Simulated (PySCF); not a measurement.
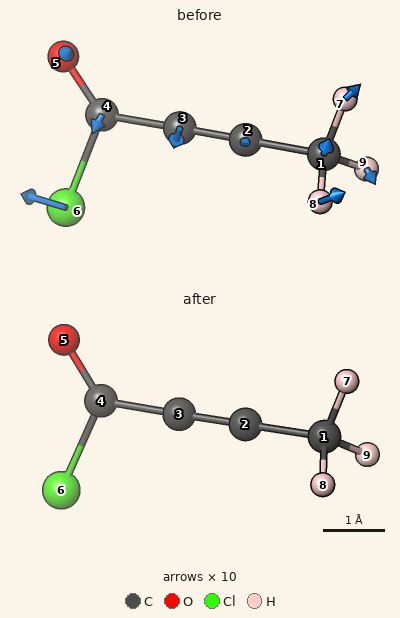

The structure of C4H3ClO before (top) and after (bottom) a relaxation, at one scale. The blue arrows give the displacements, 10 times their true length.

The picture is a ball-and-stick view, seen at a tilt.

The start comes from GFN2-xTB. Its atoms were then displaced at random by about 0.01 Å.

Theory: PBE0-D3(BJ)/def2-SVP geometry optimisation, gas phase in PySCF. 

Question: Summarise the run.

Answer: Over 6 geometry steps the energy falls by 9.15 kJ/mol. The atom that moves furthest after the best rigid fit is Cl6 (0.11 Å). By element the largest moves are Cl 0.11 Å, H 0.06 Å, C 0.05 Å, O 0.04 Å. Some distances before and after: C4–O5 1.165 → 1.187 Å, C1–C2 1.427 → 1.447 Å, C1–H8 1.082 → 1.101 Å, C3–C4 1.447 → 1.432 Å. Among the angles between lasting bonds that change: H8–C1–H9 111.0° → 107.7°, C3–C4–Cl6 108.8° → 111.4°, C2–C1–H7 108.9° → 111.3°.

Time and hardware: the PBE0-D3(BJ)/def2-SVP geometry optimisation behind this (9 atoms in its input) took 33 s of wall time on one thread of Intel Xeon Platinum 8259CL, with a peak memory of 0.43 GiB. The host was shared with other jobs.
